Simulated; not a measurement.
**Molecular dynamics of CH6Sn (part 1 of 4)**

CH6Sn, computed with RKS B3LYP/def2-SVP.

It belongs to a series of runs on one base structure; here: dynamics from the highest image of the converged band. Figures and captions count atoms from 1; the log counts them from 0 in places.

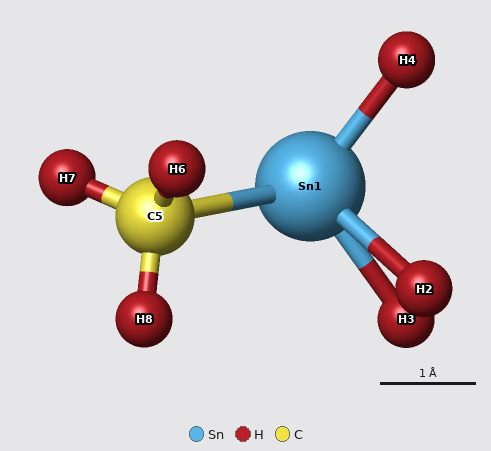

**Figure 1.** The input geometry (ball-and-stick view, seen at a tilt; atoms are numbered from 1 in the order of the input). Sticks mark near contacts. Bond lengths as drawn: C–H 1.10 Å, C–Sn 2.19 Å and H–Sn 1.73 to 1.93 Å.

The input
```yaml
crystal:
  periodic: [false, false, false]
  atoms:
    - { symbol: Sn, position_ang: [0.148229, 0.183318, -0.522475] }
    - { symbol: H, position_ang: [0.845168, -0.33561, 1.204497] }
    - { symbol: H, position_ang: [1.72452, 0.030711, 0.210269] }
    - { symbol: H, position_ang: [-0.739834, 1.390184, 0.337102] }
    - { symbol: C, position_ang: [-0.948665, -1.709625, -0.694677] }
    - { symbol: H, position_ang: [-1.751324, -1.746631, 0.052747] }
    - { symbol: H, position_ang: [-1.368994, -1.780982, -1.706521] }
    - { symbol: H, position_ang: [-0.2445, -2.536865, -0.531339] }
basis:
  gaussian: { orbitals: def2-SVP }
hamiltonian:
  xc: b3lyp
md:
  timestep: 0.5
  n_steps: 200
  ensemble: nve
  temperature: 300.0
  initial_velocities: maxwell_boltzmann
  seed: 4560
```

Launched with:
```bash
dft run input.yaml --threads 1 --pin off --max-ram 2048MiB --backend cpu --events-out ev --progress --plain --runs-dir out
```

Output
```
Engine: dft, aarch64-unknown-linux-gnu
Functional definition: B3LYP
  parameter a0 = 0.2
  parameter ax = 0.72
  parameter ac = 0.81
  exchange = (1 - a0 - ax)*slater_x + ax*b88_x + a0*exact_x
  correlation = (1 - ac)*vwn_rpa_c + ac*lyp_c
864 factors; integrals over basis functions are off by at most 3.3e-4 eV
mean field evaluation 1: about -6959.2621 eV, gradient 4.5e1 eV
mean field evaluation 2: about -6952.6931 eV, gradient 6.1e1 eV
mean field evaluation 4: about -6964.5627 eV, gradient 3.8e0 eV
mean field evaluation 8: about -6964.6407 eV, gradient 2.7e-2 eV
mean field -6964.64068892 eV, -255.9458245146 hartree, gradient 4.0e-5 eV, S^2 0.000000; 0 other end points of the search recorded, 0 dependent functions left out
the calculation of the forces begins
reference -6964.64092745 eV, -255.9458332805 hartree; 17, 17 occupied and 53, 53 virtual orbitals, 864 factors
md step     0: t =     0.00 fs  T =   300.0 K  F+E_penalty+E_count = -6964.64068892 eV  E_kin = 0.232668 eV  conserved = -6964.40802092 eV  (24 SCF iters)
these checks for a lower state are left out or cut short: starts, cluster_reference, orbital_swaps, neighbouring_geometries, increment
864 factors; integrals over basis functions are off by at most 3.0e-4 eV
mean field evaluation 16: about -6964.6159 eV, gradient 1.0e0 eV
mean field -6964.62915820 eV, -255.9454007687 hartree, gradient 1.0e-5 eV, S^2 0.000000; 0 other end points of the search recorded, 0 dependent functions left out
the calculation of the forces begins
reference -6964.62939649 eV, -255.9454095258 hartree; 17, 17 occupied and 53, 53 virtual orbitals, 864 factors
md step     1: t =     0.50 fs  T =   285.3 K  F+E_penalty+E_count = -6964.62915820 eV  E_kin = 0.221299 eV  conserved = -6964.40785939 eV  (28 SCF iters)
[... from here on the SCF iterations and repeated set-up lines of each step are left out, up to the last step ...]
md step     2: t =     1.00 fs  T =   245.5 K  F+E_penalty+E_count = -6964.59763505 eV  E_kin = 0.190422 eV  conserved = -6964.40721328 eV  (28 SCF iters)
md step     3: t =     1.50 fs  T =   193.7 K  F+E_penalty+E_count = -6964.55650001 eV  E_kin = 0.150218 eV  conserved = -6964.40628244 eV  (29 SCF iters)
md step     4: t =     2.00 fs  T =   148.1 K  F+E_penalty+E_count = -6964.52032304 eV  E_kin = 0.114868 eV  conserved = -6964.40545543 eV  (28 SCF iters)
md step     5: t =     2.50 fs  T =   124.8 K  F+E_penalty+E_count = -6964.50189663 eV  E_kin = 0.096773 eV  conserved = -6964.40512391 eV  (29 SCF iters)
md step     6: t =     3.00 fs  T =   130.1 K  F+E_penalty+E_count = -6964.50635332 eV  E_kin = 0.100919 eV  conserved = -6964.40543474 eV  (29 SCF iters)
md step     7: t =     3.50 fs  T =   158.3 K  F+E_penalty+E_count = -6964.52895903 eV  E_kin = 0.122765 eV  conserved = -6964.40619373 eV  (29 SCF iters)
md step     8: t =     4.00 fs  T =   194.6 K  F+E_penalty+E_count = -6964.55796703 eV  E_kin = 0.150954 eV  conserved = -6964.40701276 eV  (29 SCF iters)
md step     9: t =     4.50 fs  T =   222.9 K  F+E_penalty+E_count = -6964.58044960 eV  E_kin = 0.172896 eV  conserved = -6964.40755331 eV  (28 SCF iters)
md step    10: t =     5.00 fs  T =   231.9 K  F+E_penalty+E_count = -6964.58755618 eV  E_kin = 0.179888 eV  conserved = -6964.40766776 eV  (28 SCF iters)
md step    11: t =     5.50 fs  T =   218.7 K  F+E_penalty+E_count = -6964.57700051 eV  E_kin = 0.169612 eV  conserved = -6964.40738816 eV  (28 SCF iters)
md step    12: t =     6.00 fs  T =   188.2 K  F+E_penalty+E_count = -6964.55276843 eV  E_kin = 0.145923 eV  conserved = -6964.40684572 eV  (29 SCF iters)
md step    13: t =     6.50 fs  T =   150.8 K  F+E_penalty+E_count = -6964.52315655 eV  E_kin = 0.116951 eV  conserved = -6964.40620515 eV  (30 SCF iters)
md step    14: t =     7.00 fs  T =   119.3 K  F+E_penalty+E_count = -6964.49815662 eV  E_kin = 0.092523 eV  conserved = -6964.40563318 eV  (30 SCF iters)
md step    15: t =     7.50 fs  T =   105.1 K  F+E_penalty+E_count = -6964.48675490 eV  E_kin = 0.081478 eV  conserved = -6964.40527731 eV  (23 SCF iters)
md step    16: t =     8.00 fs  T =   115.2 K  F+E_penalty+E_count = -6964.49455616 eV  E_kin = 0.089322 eV  conserved = -6964.40523438 eV  (24 SCF iters)
md step    17: t =     8.50 fs  T =   150.5 K  F+E_penalty+E_count = -6964.52224456 eV  E_kin = 0.116725 eV  conserved = -6964.40551909 eV  (25 SCF iters)
md step    18: t =     9.00 fs  T =   205.4 K  F+E_penalty+E_count = -6964.56535849 eV  E_kin = 0.159302 eV  conserved = -6964.40605657 eV  (29 SCF iters)
md step    19: t =     9.50 fs  T =   269.2 K  F+E_penalty+E_count = -6964.61548758 eV  E_kin = 0.208782 eV  conserved = -6964.40670535 eV  (29 SCF iters)
md step    20: t =    10.00 fs  T =   329.1 K  F+E_penalty+E_count = -6964.66254709 eV  E_kin = 0.255256 eV  conserved = -6964.40729068 eV  (29 SCF iters)
md step    21: t =    10.50 fs  T =   373.9 K  F+E_penalty+E_count = -6964.69759664 eV  E_kin = 0.289964 eV  conserved = -6964.40763259 eV  (29 SCF iters)
md step    22: t =    11.00 fs  T =   397.3 K  F+E_penalty+E_count = -6964.71570440 eV  E_kin = 0.308125 eV  conserved = -6964.40757957 eV  (28 SCF iters)
md step    23: t =    11.50 fs  T =   401.2 K  F+E_penalty+E_count = -6964.71824813 eV  E_kin = 0.311175 eV  conserved = -6964.40707326 eV  (28 SCF iters)
md step    24: t =    12.00 fs  T =   396.4 K  F+E_penalty+E_count = -6964.71363583 eV  E_kin = 0.307403 eV  conserved = -6964.40623280 eV  (28 SCF iters)
md step    25: t =    12.50 fs  T =   399.6 K  F+E_penalty+E_count = -6964.71525797 eV  E_kin = 0.309877 eV  conserved = -6964.40538066 eV  (28 SCF iters)
md step    26: t =    13.00 fs  T =   427.5 K  F+E_penalty+E_count = -6964.73645679 eV  E_kin = 0.331538 eV  conserved = -6964.40491902 eV  (28 SCF iters)
md step    27: t =    13.50 fs  T =   489.2 K  F+E_penalty+E_count = -6964.78446135 eV  E_kin = 0.379373 eV  conserved = -6964.40508830 eV  (28 SCF iters)
md step    28: t =    14.00 fs  T =   581.5 K  F+E_penalty+E_count = -6964.85682060 eV  E_kin = 0.451022 eV  conserved = -6964.40579833 eV  (28 SCF iters)
md step    29: t =    14.50 fs  T =   691.2 K  F+E_penalty+E_count = -6964.94274529 eV  E_kin = 0.536052 eV  conserved = -6964.40669347 eV  (28 SCF iters)
md step    30: t =    15.00 fs  T =   800.8 K  F+E_penalty+E_count = -6965.02843410 eV  E_kin = 0.621049 eV  conserved = -6964.40738515 eV  (28 SCF iters)
md step    31: t =    15.50 fs  T =   896.6 K  F+E_penalty+E_count = -6965.10302386 eV  E_kin = 0.695377 eV  conserved = -6964.40764705 eV  (28 SCF iters)
md step    32: t =    16.00 fs  T =   973.2 K  F+E_penalty+E_count = -6965.16222238 eV  E_kin = 0.754761 eV  conserved = -6964.40746115 eV  (28 SCF iters)
md step    33: t =    16.50 fs  T =  1033.9 K  F+E_penalty+E_count = -6965.20877762 eV  E_kin = 0.801819 eV  conserved = -6964.40695847 eV  (25 SCF iters)
md step    34: t =    17.00 fs  T =  1088.5 K  F+E_penalty+E_count = -6965.25055011 eV  E_kin = 0.844210 eV  conserved = -6964.40634024 eV  (25 SCF iters)
md step    35: t =    17.50 fs  T =  1149.6 K  F+E_penalty+E_count = -6965.29737548 eV  E_kin = 0.891559 eV  conserved = -6964.40581651 eV  (25 SCF iters)
md step    36: t =    18.00 fs  T =  1227.7 K  F+E_penalty+E_count = -6965.35773296 eV  E_kin = 0.952179 eV  conserved = -6964.40555400 eV  (26 SCF iters)
md step    37: t =    18.50 fs  T =  1328.7 K  F+E_penalty+E_count = -6965.43608538 eV  E_kin = 1.030453 eV  conserved = -6964.40563213 eV  (25 SCF iters)
md step    38: t =    19.00 fs  T =  1451.3 K  F+E_penalty+E_count = -6965.53158649 eV  E_kin = 1.125559 eV  conserved = -6964.40602700 eV  (25 SCF iters)
md step    39: t =    19.50 fs  T =  1588.2 K  F+E_penalty+E_count = -6965.63840222 eV  E_kin = 1.231765 eV  conserved = -6964.40663709 eV  (24 SCF iters)
md step    40: t =    20.00 fs  T =  1727.7 K  F+E_penalty+E_count = -6965.74728047 eV  E_kin = 1.339952 eV  conserved = -6964.40732837 eV  (25 SCF iters)
md step    41: t =    20.50 fs  T =  1856.4 K  F+E_penalty+E_count = -6965.84769797 eV  E_kin = 1.439733 eV  conserved = -6964.40796480 eV  (25 SCF iters)
md step    42: t =    21.00 fs  T =  1962.0 K  F+E_penalty+E_count = -6965.93009430 eV  E_kin = 1.521681 eV  conserved = -6964.40841319 eV  (25 SCF iters)
md step    43: t =    21.50 fs  T =  2036.6 K  F+E_penalty+E_count = -6965.98804263 eV  E_kin = 1.579495 eV  conserved = -6964.40854723 eV  (24 SCF iters)
md step    44: t =    22.00 fs  T =  2078.4 K  F+E_penalty+E_count = -6966.02020903 eV  E_kin = 1.611925 eV  conserved = -6964.40828381 eV  (25 SCF iters)
md step    45: t =    22.50 fs  T =  2093.7 K  F+E_penalty+E_count = -6966.03148124 eV  E_kin = 1.623818 eV  conserved = -6964.40766351 eV  (24 SCF iters)
md step    46: t =    23.00 fs  T =  2095.6 K  F+E_penalty+E_count = -6966.03213902 eV  E_kin = 1.625234 eV  conserved = -6964.40690548 eV  (24 SCF iters)
md step    47: t =    23.50 fs  T =  2099.1 K  F+E_penalty+E_count = -6966.03434372 eV  E_kin = 1.627987 eV  conserved = -6964.40635681 eV  (24 SCF iters)
md step    48: t =    24.00 fs  T =  2115.3 K  F+E_penalty+E_count = -6966.04685046 eV  E_kin = 1.640545 eV  conserved = -6964.40630530 eV  (24 SCF iters)
md step    49: t =    24.50 fs  T =  2145.5 K  F+E_penalty+E_count = -6966.07072771 eV  E_kin = 1.663947 eV  conserved = -6964.40678106 eV  (23 SCF iters)
md step    50: t =    25.00 fs  T =  2180.9 K  F+E_penalty+E_count = -6966.09892776 eV  E_kin = 1.691399 eV  conserved = -6964.40752873 eV  (23 SCF iters)
md step    51: t =    25.50 fs  T =  2207.3 K  F+E_penalty+E_count = -6966.12008003 eV  E_kin = 1.711896 eV  conserved = -6964.40818435 eV  (23 SCF iters)
md step    52: t =    26.00 fs  T =  2212.0 K  F+E_penalty+E_count = -6966.12400616 eV  E_kin = 1.715524 eV  conserved = -6964.40848170 eV  (24 SCF iters)
md step    53: t =    26.50 fs  T =  2188.8 K  F+E_penalty+E_count = -6966.10589644 eV  E_kin = 1.697552 eV  conserved = -6964.40834464 eV  (23 SCF iters)
md step    54: t =    27.00 fs  T =  2140.1 K  F+E_penalty+E_count = -6966.06763199 eV  E_kin = 1.659764 eV  conserved = -6964.40786816 eV  (24 SCF iters)
md step    55: t =    27.50 fs  T =  2074.9 K  F+E_penalty+E_count = -6966.01643322 eV  E_kin = 1.609187 eV  conserved = -6964.40724658 eV  (24 SCF iters)
md step    56: t =    28.00 fs  T =  2005.3 K  F+E_penalty+E_count = -6965.96191561 eV  E_kin = 1.555229 eV  conserved = -6964.40668635 eV  (24 SCF iters)
md step    57: t =    28.50 fs  T =  1942.5 K  F+E_penalty+E_count = -6965.91284165 eV  E_kin = 1.506495 eV  conserved = -6964.40634700 eV  (24 SCF iters)
md step    58: t =    29.00 fs  T =  1893.2 K  F+E_penalty+E_count = -6965.87457429 eV  E_kin = 1.468273 eV  conserved = -6964.40630109 eV  (23 SCF iters)
md step    59: t =    29.50 fs  T =  1858.5 K  F+E_penalty+E_count = -6965.84789534 eV  E_kin = 1.441373 eV  conserved = -6964.40652211 eV  (24 SCF iters)
md step    60: t =    30.00 fs  T =  1834.1 K  F+E_penalty+E_count = -6965.82936010 eV  E_kin = 1.422444 eV  conserved = -6964.40691615 eV  (24 SCF iters)
md step    61: t =    30.50 fs  T =  1812.0 K  F+E_penalty+E_count = -6965.81272100 eV  E_kin = 1.405346 eV  conserved = -6964.40737466 eV  (24 SCF iters)
md step    62: t =    31.00 fs  T =  1783.1 K  F+E_penalty+E_count = -6965.79067260 eV  E_kin = 1.382873 eV  conserved = -6964.40779999 eV  (24 SCF iters)
md step    63: t =    31.50 fs  T =  1738.6 K  F+E_penalty+E_count = -6965.75650614 eV  E_kin = 1.348409 eV  conserved = -6964.40809677 eV  (24 SCF iters)
md step    64: t =    32.00 fs  T =  1673.1 K  F+E_penalty+E_count = -6965.70571597 eV  E_kin = 1.297555 eV  conserved = -6964.40816140 eV  (24 SCF iters)
md step    65: t =    32.50 fs  T =  1585.6 K  F+E_penalty+E_count = -6965.63763716 eV  E_kin = 1.229734 eV  conserved = -6964.40790324 eV  (23 SCF iters)
md step    66: t =    33.00 fs  T =  1482.1 K  F+E_penalty+E_count = -6965.55674521 eV  E_kin = 1.149437 eV  conserved = -6964.40730863 eV  (24 SCF iters)
md step    67: t =    33.50 fs  T =  1374.7 K  F+E_penalty+E_count = -6965.47265935 eV  E_kin = 1.066144 eV  conserved = -6964.40651570 eV  (24 SCF iters)
md step    68: t =    34.00 fs  T =  1279.1 K  F+E_penalty+E_count = -6965.39783675 eV  E_kin = 0.992021 eV  conserved = -6964.40581535 eV  (24 SCF iters)
md step    69: t =    34.50 fs  T =  1208.9 K  F+E_penalty+E_count = -6965.34307601 eV  E_kin = 0.937555 eV  conserved = -6964.40552064 eV  (24 SCF iters)
md step    70: t =    35.00 fs  T =  1169.6 K  F+E_penalty+E_count = -6965.31283584 eV  E_kin = 0.907069 eV  conserved = -6964.40576649 eV  (24 SCF iters)
md step    71: t =    35.50 fs  T =  1156.4 K  F+E_penalty+E_count = -6965.30327834 eV  E_kin = 0.896871 eV  conserved = -6964.40640711 eV  (24 SCF iters)
md step    72: t =    36.00 fs  T =  1157.1 K  F+E_penalty+E_count = -6965.30450265 eV  E_kin = 0.897400 eV  conserved = -6964.40710261 eV  (24 SCF iters)
md step    73: t =    36.50 fs  T =  1158.1 K  F+E_penalty+E_count = -6965.30568868 eV  E_kin = 0.898169 eV  conserved = -6964.40751963 eV  (24 SCF iters)
md step    74: t =    37.00 fs  T =  1151.1 K  F+E_penalty+E_count = -6965.30021375 eV  E_kin = 0.892726 eV  conserved = -6964.40748807 eV  (24 SCF iters)
md step    75: t =    37.50 fs  T =  1136.3 K  F+E_penalty+E_count = -6965.28833737 eV  E_kin = 0.881292 eV  conserved = -6964.40704571 eV  (23 SCF iters)
md step    76: t =    38.00 fs  T =  1122.2 K  F+E_penalty+E_count = -6965.27670723 eV  E_kin = 0.870320 eV  conserved = -6964.40638765 eV  (23 SCF iters)
md step    77: t =    38.50 fs  T =  1121.3 K  F+E_penalty+E_count = -6965.27539421 eV  E_kin = 0.869623 eV  conserved = -6964.40577130 eV  (23 SCF iters)
md step    78: t =    39.00 fs  T =  1145.6 K  F+E_penalty+E_count = -6965.29392440 eV  E_kin = 0.888515 eV  conserved = -6964.40540971 eV  (24 SCF iters)
md step    79: t =    39.50 fs  T =  1202.4 K  F+E_penalty+E_count = -6965.33795315 eV  E_kin = 0.932559 eV  conserved = -6964.40539424 eV  (23 SCF iters)
md step    80: t =    40.00 fs  T =  1292.1 K  F+E_penalty+E_count = -6965.40777183 eV  E_kin = 1.002088 eV  conserved = -6964.40568343 eV  (24 SCF iters)
md step    81: t =    40.50 fs  T =  1408.9 K  F+E_penalty+E_count = -6965.49883894 eV  E_kin = 1.092681 eV  conserved = -6964.40615840 eV  (24 SCF iters)
md step    82: t =    41.00 fs  T =  1543.2 K  F+E_penalty+E_count = -6965.60354334 eV  E_kin = 1.196847 eV  conserved = -6964.40669628 eV  (24 SCF iters)
md step    83: t =    41.50 fs  T =  1683.8 K  F+E_penalty+E_count = -6965.71312431 eV  E_kin = 1.305916 eV  conserved = -6964.40720860 eV  (24 SCF iters)
md step    84: t =    42.00 fs  T =  1820.0 K  F+E_penalty+E_count = -6965.81914174 eV  E_kin = 1.411506 eV  conserved = -6964.40763527 eV  (24 SCF iters)
md step    85: t =    42.50 fs  T =  1942.6 K  F+E_penalty+E_count = -6965.91453018 eV  E_kin = 1.506609 eV  conserved = -6964.40792140 eV  (24 SCF iters)
md step    86: t =    43.00 fs  T =  2045.6 K  F+E_penalty+E_count = -6965.99453344 eV  E_kin = 1.586524 eV  conserved = -6964.40800987 eV  (23 SCF iters)
md step    87: t =    43.50 fs  T =  2127.1 K  F+E_penalty+E_count = -6966.05759667 eV  E_kin = 1.649731 eV  conserved = -6964.40786611 eV  (24 SCF iters)
md step    88: t =    44.00 fs  T =  2189.8 K  F+E_penalty+E_count = -6966.10582102 eV  E_kin = 1.698290 eV  conserved = -6964.40753138 eV  (23 SCF iters)
md step    89: t =    44.50 fs  T =  2239.8 K  F+E_penalty+E_count = -6966.14424179 eV  E_kin = 1.737086 eV  conserved = -6964.40715569 eV  (23 SCF iters)
md step    90: t =    45.00 fs  T =  2284.3 K  F+E_penalty+E_count = -6966.17853664 eV  E_kin = 1.771586 eV  conserved = -6964.40695039 eV  (23 SCF iters)
md step    91: t =    45.50 fs  T =  2327.1 K  F+E_penalty+E_count = -6966.21186246 eV  E_kin = 1.804784 eV  conserved = -6964.40707868 eV  (23 SCF iters)
md step    92: t =    46.00 fs  T =  2365.9 K  F+E_penalty+E_count = -6966.24244286 eV  E_kin = 1.834896 eV  conserved = -6964.40754637 eV  (23 SCF iters)
md step    93: t =    46.50 fs  T =  2392.2 K  F+E_penalty+E_count = -6966.26350374 eV  E_kin = 1.855331 eV  conserved = -6964.40817232 eV  (22 SCF iters)
md step    94: t =    47.00 fs  T =  2394.7 K  F+E_penalty+E_count = -6966.26593571 eV  E_kin = 1.857253 eV  conserved = -6964.40868313 eV  (22 SCF iters)
md step    95: t =    47.50 fs  T =  2364.1 K  F+E_penalty+E_count = -6966.24237375 eV  E_kin = 1.833526 eV  conserved = -6964.40884802 eV  (24 SCF iters)
md step    96: t =    48.00 fs  T =  2297.8 K  F+E_penalty+E_count = -6966.19067496 eV  E_kin = 1.782093 eV  conserved = -6964.40858213 eV  (24 SCF iters)
md step    97: t =    48.50 fs  T =  2201.3 K  F+E_penalty+E_count = -6966.11522029 eV  E_kin = 1.707245 eV  conserved = -6964.40797505 eV  (24 SCF iters)
md step    98: t =    49.00 fs  T =  2086.7 K  F+E_penalty+E_count = -6966.02557919 eV  E_kin = 1.618338 eV  conserved = -6964.40724156 eV  (24 SCF iters)
md step    99: t =    49.50 fs  T =  1968.4 K  F+E_penalty+E_count = -6965.93325046 eV  E_kin = 1.526626 eV  conserved = -6964.40662423 eV  (24 SCF iters)
md step   100: t =    50.00 fs  T =  1858.9 K  F+E_penalty+E_count = -6965.84795824 eV  E_kin = 1.441671 eV  conserved = -6964.40628764 eV  (25 SCF iters)
md step   101: t =    50.50 fs  T =  1765.0 K  F+E_penalty+E_count = -6965.77510109 eV  E_kin = 1.368841 eV  conserved = -6964.40625988 eV  (25 SCF iters)
md step   102: t =    51.00 fs  T =  1687.5 K  F+E_penalty+E_count = -6965.71523026 eV  E_kin = 1.308771 eV  conserved = -6964.40645912 eV  (25 SCF iters)
md step   103: t =    51.50 fs  T =  1622.6 K  F+E_penalty+E_count = -6965.66522127 eV  E_kin = 1.258452 eV  conserved = -6964.40676928 eV  (24 SCF iters)
md step   104: t =    52.00 fs  T =  1564.0 K  F+E_penalty+E_count = -6965.62004825 eV  E_kin = 1.212947 eV  conserved = -6964.40710160 eV  (25 SCF iters)
md step   105: t =    52.50 fs  T =  1504.5 K  F+E_penalty+E_count = -6965.57423461 eV  E_kin = 1.166829 eV  conserved = -6964.40740598 eV  (25 SCF iters)
md step   106: t =    53.00 fs  T =  1437.8 K  F+E_penalty+E_count = -6965.52276870 eV  E_kin = 1.115126 eV  conserved = -6964.40764308 eV  (24 SCF iters)
md step   107: t =    53.50 fs  T =  1359.1 K  F+E_penalty+E_count = -6965.46184320 eV  E_kin = 1.054089 eV  conserved = -6964.40775466 eV  (24 SCF iters)
md step   108: t =    54.00 fs  T =  1266.3 K  F+E_penalty+E_count = -6965.38979632 eV  E_kin = 0.982127 eV  conserved = -6964.40766928 eV  (24 SCF iters)
```

Time and hardware: the B3LYP/def2-SVP dynamics run behind this (8 atoms in its input) took 7.4 min (wall time) on one thread of Arm Neoverse V2, with a peak memory of 0.13 GiB. The host was shared, so the time is rough. The program was a development build.
